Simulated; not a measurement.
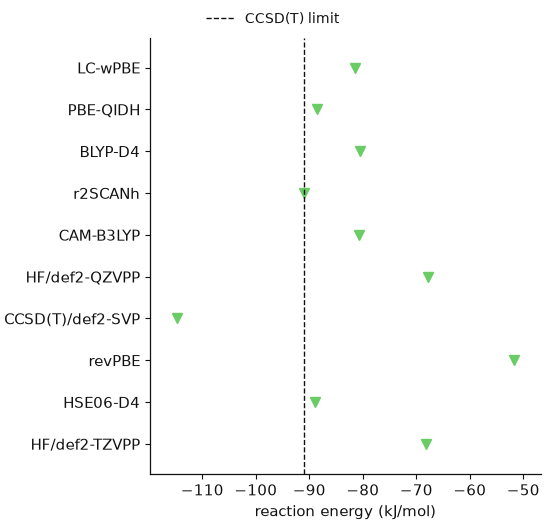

Electronic reaction energy of C₂H₆AlF ([CH3][Al]([CH3])[F]) + SiH₄O (O[SiH3]) → C₂H₁₀AlFOSi ([CH3][Al-]([CH3])([F])[OH+][SiH3]) (SMILES in brackets) at several levels (functionals in def2-TZVPP unless a basis is named), isolated molecules at PBE0-D4 triple-zeta geometries, minima by their frequencies, no zero-point or thermal terms. The line is frozen-core CCSD(T) at the basis limit (MP2 extrapolated from triple and quadruple zeta, plus CCSD(T) less MP2 in a smaller set). PBE-QIDH holds a correlation term that converges slowly with the basis, so part of the distance to the limit is basis error. No dispersion term is added to LC-wPBE, PBE-QIDH, r2SCANh, CAM-B3LYP and revPBE. The distance of CCSD(T)/def2-SVP to the limit includes basis error.

What do zero-point energy and temperature add?

Answer. Zero-point change 7.9 kJ/mol; at 298.15 K and 1 bar the CCSD(T) limit plus thermal terms gives an enthalpy of reaction of −84.4 and a free energy of −30.3 kJ/mol (harmonic PBE0-D4 modes, ideal gas).

Which level comes closest to the line (CCSD(T) limit), and which misses most?

Answer. Closest r2SCANh (−91.0 kJ/mol), against −90.9 kJ/mol; farthest revPBE (−51.8 kJ/mol).

Note: one conformer of each flexible molecule.
